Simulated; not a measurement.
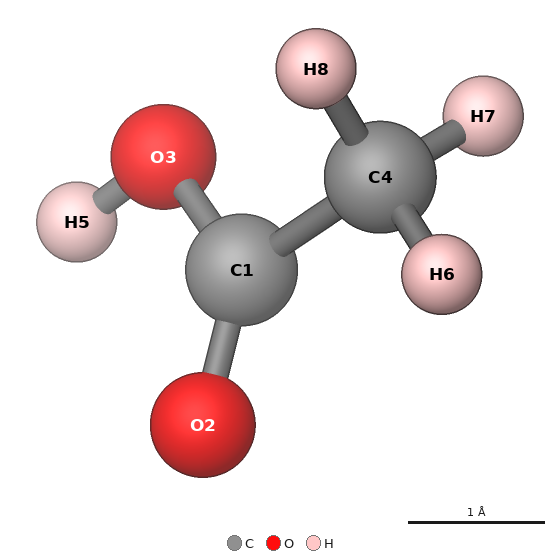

Simulated data, not a measurement (program: the program).

Orthographic view. Atoms fade into the background with distance from the viewer. State: neutral, triplet. Geometry: a fixed input geometry, not necessarily a minimum.

Write a Z-matrix (Å, degrees) in the order of the atom numbers, with these reference atoms: 2 to 1; 3 to 1, 2; 4 to 1, 2, 3; 5 to 3, 1, 2; 6 to 4, 1, 2; 7 to 4, 6, 1; 8 to 4, 6, 7.

```
C  
O    1   1.182
O    1   1.327   2   122.3
C    1   1.500   2   125.6   3   179.9
H    3   0.950   1   108.7   2     0.3
H    4   1.086   1   109.7   2     0.7
H    4   1.089   6   110.2   1  -120.7
H    4   1.090   6   110.2   7  -118.6
```

The spin state was imposed, and no run here compares it with a lower spin, which may lie lower.
